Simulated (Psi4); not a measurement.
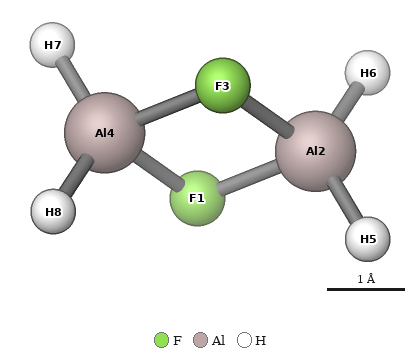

**Figure 1.** The input geometry (ball-and-stick view, seen at a tilt; atoms are numbered from 1 in the order of the input). Sticks mark near contacts.

## Single-point calculation of Al2H4F2

System: Al2H4F2, SMILES [F+]1[AlH2-][F+][AlH2-]1.
Method: B3LYP/def2-TZVPP, RKS, dispersion D4 (Psi4 1.11).

The geometry was optimised with PBE0/def2-TZVP.

The input (al2f2h4.py)
```python
import psi4

psi4.set_memory(3300000000)
psi4.set_num_threads(2)
psi4.core.set_output_file('output.dat', False)

with open('al2f2h4.xyz') as f:
    atoms = ''.join(f.readlines()[2:])
mol = psi4.geometry('0 1\n' + atoms + 'symmetry c1')

psi4.set_options(dict(scf_type='df', dft_radial_points=99, dft_spherical_points=590))

e, wfn = psi4.energy('b3lyp-d4/def2-TZVPP', molecule=mol, return_wfn=True)
print('E =', round(e, 9))
for k, v in sorted(psi4.core.scalar_variables().items()):
    print(f'{k:45s} {v:18.10f}')
```

File al2f2h4.xyz
```
8
Al2F2H4
F     -0.726410     0.046894     0.906869
Al     0.111240     1.384147    -0.017375
F      0.705677    -0.063595    -0.963905
Al    -0.134594    -1.401007    -0.041663
H     -0.945779     2.173737    -0.873023
H      1.286853     1.969355     0.847561
H      0.920463    -2.193613     0.813478
H     -1.311793    -1.979281    -0.909036
```

Run on 2 threads of Intel Xeon @ 2.50GHz (Skylake/Cascade Lake), 189 GiB of memory available, shared host.

Launch command:
```bash
python al2f2h4.py
```

Log
```
=> Loading Basis Set <=

    Name: DEF2-TZVPP
    Role: ORBITAL
    Keyword: BASIS

   => B3LYP-D4(BJ,EEQ)ATM: Empirical Dispersion <=

        a1 =       0.408680
        a2 =       4.538071
       alp =      16.000000
        s6 =       1.000000
        s8 =       2.029294
        s9 =       1.000000
        ga =       3.000000
        gc =       2.000000
        wf =       6.000000

         ---------------------------------------------------------
                                   SCF
                              RKS Reference
                        2 Threads,   3147 MiB Core
         ---------------------------------------------------------

  ==> Geometry <==

    Molecular point group: c1
    Full point group: C1

    Geometry (in Angstrom), charge = 0, multiplicity = 1:

       Center              X                  Y                   Z               Mass
    ------------   -----------------  -----------------  -----------------  -----------------
         F           -0.715214492672     0.055251395368     0.936022677218    18.998403162730
         AL           0.122435507328     1.392504395368     0.011778677218    26.981538530000
         F            0.716872507328    -0.055237604632    -0.934751322782    18.998403162730
         AL          -0.123398492672    -1.392649604632    -0.012509322782    26.981538530000
         H           -0.934583492672     2.182094395368    -0.843869322782     1.007825032230
         H            1.298048507328     1.977712395368     0.876714677218     1.007825032230
         H            0.931658507328    -2.185255604632     0.842631677218     1.007825032230
         H           -1.300597492672    -1.970923604632    -0.879882322782     1.007825032230

  Running in c1 symmetry.

  Rotational constants: A =      0.27682  B =      0.12860  C =      0.09585 [cm^-1]
  Rotational constants: A =   8298.93493  B =   3855.29856  C =   2873.49975 [MHz]
  Nuclear repulsion =  224.906953930503363

  Charge       = 0
  Multiplicity = 1
  Electrons    = 48
  Nalpha       = 24
  Nbeta        = 24

  ==> Algorithm <==

  SCF Algorithm Type is DF.
  DIIS enabled.
  MOM disabled.
  Fractional occupation disabled.
  Guess Type is SAD.
  Energy threshold   = 1.00e-06
  Density threshold  = 1.00e-06
  Integral threshold = 1.00e-12

  ==> Primary Basis <==

  Basis Set: DEF2-TZVPP
    Blend: DEF2-TZVPP
    Number of shells: 74
    Number of basis functions: 202
    Number of Cartesian functions: 228
    Spherical Harmonics?: true
    Max angular momentum: 3

  ==> DFT Potential <==

   => LibXC <=

    Version 7.1.2

   => Composite Functional: B3LYP-D4BJEEQATM <=

    B3LYP-d4bjeeqatm Hyb-GGA Exchange-Correlation Functional

    Deriv               =              1
    GGA                 =           TRUE
    Meta                =          FALSE

    Exchange Hybrid     =           TRUE
    MP2 Hybrid          =          FALSE

   => Exchange Functionals <=

    0.0800   Slater exchange
    0.7200         Becke 88

   => Exact (HF) Exchange <=

    0.2000               HF

   => Correlation Functionals <=

    0.1900   Vosko, Wilk & Nusair (VWN5_RPA)
    0.8100   Lee, Yang & Parr

   => LibXC Density Thresholds  <==

    XC_HYB_GGA_XC_B3LYP:  1.00E-15

   => Molecular Quadrature <=

    Radial Scheme          =       TREUTLER
    Pruning Scheme         =           NONE
    Nuclear Scheme         =       TREUTLER

    Blocking Scheme        =         OCTREE
    BS radius alpha        =              1
    Pruning alpha          =              1
    Radial Points          =             99
    Spherical Points       =            590
    Total Points           =         443634
    Total Blocks           =           3160
    Max Points             =            256
    Max Functions          =            195
    Weights Tolerance      =       1.00E-15

   => Loading Basis Set <=

    Name: (DEF2-TZVPP AUX)
    Role: JKFIT
    Keyword: DF_BASIS_SCF

  ==> Integral Setup <==

  DFHelper Memory: AOs need 0.150 GiB; user supplied 0.609 GiB.
  SCF_SUBTYPE=INCORE selected. In-core MEM_DF algorithm will be used.
  Using in-core AOs.

  ==> MemDFJK: Density-Fitted J/K Matrices <==

    J tasked:                   Yes
    K tasked:                   Yes
    wK tasked:                   No
    Memory [MiB]:               623
    Algorithm:                 Core
    Schwarz Cutoff:           1E-12
    Mask sparsity (%):       4.5437
    Fitting Condition:        1E-10

   => Auxiliary Basis Set <=

  Basis Set: (DEF2-TZVPP AUX)
    Blend: DEF2-UNIVERSAL-JKFIT
    Number of shells: 150
    Number of basis functions: 482
    Number of Cartesian functions: 576
    Spherical Harmonics?: true
    Max angular momentum: 4

  Cached 100.0% of DFT collocation blocks in 1.696 [GiB].

  Minimum eigenvalue in the overlap matrix is 2.0867016818E-03.
  Reciprocal condition number of the overlap matrix is 3.5506975332E-04.
    Using symmetric orthogonalization.

  ==> Pre-Iterations <==

  SCF Guess: Superposition of Atomic Densities via on-the-fly atomic UHF (no occupation information).

   -------------------------
    Irrep   Nso     Nmo
   -------------------------
     A        202     202
   -------------------------
    Total     202     202
   -------------------------

  ==> Iterations <==

                           Total Energy        Delta E     RMS |[F,P]|

   @DF-RKS iter SAD:  -686.51057407505425   -6.86511e+02   0.00000e+00
   @DF-RKS iter   1:  -687.17198971858909   -6.61416e-01   3.15315e-03 ADIIS/DIIS
   @DF-RKS iter   2:  -687.08586218467747    8.61275e-02   4.31446e-03 ADIIS/DIIS
   @DF-RKS iter   3:  -687.29347972925541   -2.07618e-01   5.40481e-04 ADIIS/DIIS
   @DF-RKS iter   4:  -687.29700958718490   -3.52986e-03   4.54090e-05 DIIS
   @DF-RKS iter   5:  -687.29702789629164   -1.83091e-05   9.23666e-06 DIIS
   @DF-RKS iter   6:  -687.29702947185535   -1.57556e-06   9.39802e-07 DIIS
   @DF-RKS iter   7:  -687.29702948850706   -1.66517e-08   1.69016e-07 DIIS
  Energy and wave function converged.

  ==> Post-Iterations <==

   Electrons on quadrature grid:
      Ntotal   =   48.0000051811 ; deviation = 5.181e-06

    Orbital Energies [Eh]
    ---------------------

    Doubly Occupied:

       1A    -56.051784     2A    -56.051677     3A    -24.719975
       4A    -24.719970     5A     -4.158286     6A     -4.158179
       7A     -2.714063     8A     -2.713944     9A     -2.711867
      10A     -2.711441    11A     -2.706889    12A     -2.706789
      13A     -1.239331    14A     -1.214328    15A     -0.562724
      16A     -0.557035    17A     -0.528855    18A     -0.500950
      19A     -0.471424    20A     -0.463806    21A     -0.390482
      22A     -0.368461    23A     -0.315286    24A     -0.310039

    Virtual:

      25A     -0.035246    26A      0.000363    27A      0.000737
      28A      0.032803    29A      0.038944    30A      0.077261
      31A      0.081644    32A      0.109809    33A      0.146063
      34A      0.151845    35A      0.158130    36A      0.158535
      37A      0.160989    38A      0.177392    39A      0.193097
      40A      0.210848    41A      0.211437    42A      0.226400
      43A      0.268777    44A      0.272813    45A      0.281482
      46A      0.315052    47A      0.320534    48A      0.324690
      49A      0.372557    50A      0.382061    51A      0.397348
      52A      0.449313    53A      0.495059    54A      0.551626
      55A      0.567584    56A      0.604824    57A      0.611416
      58A      0.632879    59A      0.648192    60A      0.652264
      61A      0.668058    62A      0.668710    63A      0.687992
      64A      0.708866    65A      0.751660    66A      0.755534
      67A      0.758547    68A      0.759152    69A      0.761643
      70A      0.770779    71A      0.789758    72A      0.790044
      73A      0.798148    74A      0.842074    75A      0.865410
      76A      0.887306    77A      0.904281    78A      0.925492
      79A      0.930087    80A      0.968746    81A      0.971879
      82A      0.999178    83A      1.022234    84A      1.077772
      85A      1.097804    86A      1.100226    87A      1.113239
      88A      1.167149    89A      1.244502    90A      1.249810
      91A      1.273647    92A      1.302885    93A      1.358484
      94A      1.385251    95A      1.398288    96A      1.433018
      97A      1.467854    98A      1.504746    99A      1.879122
     100A      1.944234   101A      1.964353   102A      1.978415
     103A      2.107077   104A      2.109299   105A      2.141544
     106A      2.179707   107A      2.222892   108A      2.282402
     109A      2.296512   110A      2.301267   111A      2.366960
     112A      2.414079   113A      2.493124   114A      2.535159
     115A      2.553818   116A      2.639868   117A      2.733794
     118A      2.772423   119A      3.041059   120A      3.045416
     121A      3.113534   122A      3.141287   123A      3.143706
     124A      3.166653   125A      3.201959   126A      3.212390
     127A      3.237105   128A      3.271445   129A      3.289839
     130A      3.309902   131A      3.313465   132A      3.313548
     133A      3.317011   134A      3.357145   135A      3.363642
     136A      3.387131   137A      3.403085   138A      3.409455
     139A      3.447236   140A      3.447919   141A      3.505145
     142A      3.518499   143A      3.619931   144A      3.626077
     145A      3.628862   146A      3.631527   147A      3.650079
     148A      3.760055   149A      3.800004   150A      3.822010
     151A      3.873516   152A      3.876012   153A      3.881970
     154A      3.891159   155A      3.967059   156A      3.968051
     157A      3.980437   158A      3.988410   159A      4.181492
     160A      4.237874   161A      4.243647   162A      4.267394
     163A      4.419763   164A      4.434156   165A      4.459076
     166A      4.522970   167A      4.538988   168A      4.566132
     169A      6.790683   170A      6.792415   171A      6.803499
     172A      6.814237   173A      6.816757   174A      6.834251
     175A      6.837678   176A      6.843519   177A      6.860969
     178A      6.868956   179A      6.871209   180A      6.882616
     181A      6.914780   182A      6.965317   183A      8.036182
     184A      8.144903   185A      8.351307   186A      8.366682
     187A      8.422721   188A      8.503223   189A      8.520371
     190A      8.590442   191A      8.642774   192A      8.757334
     193A      8.944502   194A      9.037149   195A      9.276582
     196A      9.364831   197A      9.415334   198A      9.466806
     199A      9.493011   200A      9.658847   201A     56.871050
     202A     56.915199

    Final Occupation by Irrep:
              A
    DOCC [    24 ]
    NA   [    24 ]
    NB   [    24 ]

  @DF-RKS Final Energy:  -687.29702948850706

   => Energetics <=

    Nuclear Repulsion Energy =            224.9069539305033629
    One-Electron Energy =               -1403.7259755294271599
    Two-Electron Energy =                 539.8962646409697754
    DFT Exchange-Correlation Energy =     -48.3660058552991430
    Empirical Dispersion Energy =          -0.0082666752538747
    VV10 Nonlocal Energy =                  0.0000000000000000
    Total Energy =                       -687.2970294885070643

Computation Completed

Properties will be evaluated at   0.000000,   0.000000,   0.000000 [a0]

Properties computed using the SCF density matrix

 Multipole Moments:

 ------------------------------------------------------------------------------------
     Multipole            Electronic (a.u.)      Nuclear  (a.u.)        Total (a.u.)
 ------------------------------------------------------------------------------------

 L = 1.  Multiply by 2.5417464519 to convert [e a0] to [Debye]
 Dipole X            :          0.0066125           -0.0058027            0.0008098
 Dipole Y            :         -0.0070249            0.0035224           -0.0035025
 Dipole Z            :          0.0054707           -0.0046515            0.0008191
 Magnitude           :                                                    0.0036870

 ------------------------------------------------------------------------------------

	total time  =         35 seconds =       0.58 minutes
```

Standard output
```
E = -687.297029489
B3LYP-D4(BJ,EEQ)ATM DISPERSION CORRECTION ENERGY      -0.0082666753
CURRENT ENERGY                                   -687.2970294885
CURRENT REFERENCE ENERGY                         -687.2970294885
DD SOLVATION ENERGY                                 0.0000000000
DFT FUNCTIONAL TOTAL ENERGY                      -687.2887628133
DFT TOTAL ENERGY                                 -687.2970294885
DFT VV10 ENERGY                                     0.0000000000
DFT XC ENERGY                                     -48.3660058553
DISPERSION CORRECTION ENERGY                       -0.0082666753
GRID ELECTRONS ALPHA                               24.0000025906
GRID ELECTRONS BETA                                24.0000025906
GRID ELECTRONS TOTAL                               48.0000051811
NUCLEAR REPULSION ENERGY                          224.9069539305
ONE-ELECTRON ENERGY                             -1403.7259755294
PCM POLARIZATION ENERGY                             0.0000000000
PE ENERGY                                           0.0000000000
SCF ITERATION ENERGY                             -687.2970294885
SCF ITERATIONS                                      7.0000000000
SCF TOTAL ENERGY                                 -687.2970294885
TWO-ELECTRON ENERGY                               539.8962646410
XC GRID RADIAL POINTS                              99.0000000000
XC GRID SPHERICAL POINTS                          590.0000000000
XC GRID TOTAL POINTS                           443634.0000000000
```

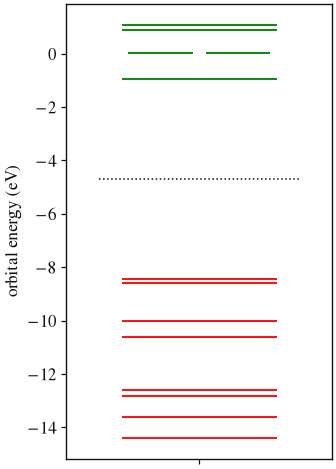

**Figure 2.** Orbital energies near the frontier; the dotted line parts filled from empty levels, and levels within 0.02 eV of each other stand side by side. Highest filled −8.44 eV, lowest empty −0.96 eV, 7.48 eV apart.

Results in brief

| quantity | value |
| --- | --- |
| outcome | converged |
| total energy | −687.297029 hartree |
| dispersion energy | −0.008267 hartree |
| basis functions | 202 |
| HOMO | −8.44 eV |
| LUMO | −0.96 eV |
| dipole moment | 0.01 D |
| wall time | 38 s (CPU time 81 s) |
| peak memory | 2.1 GiB |
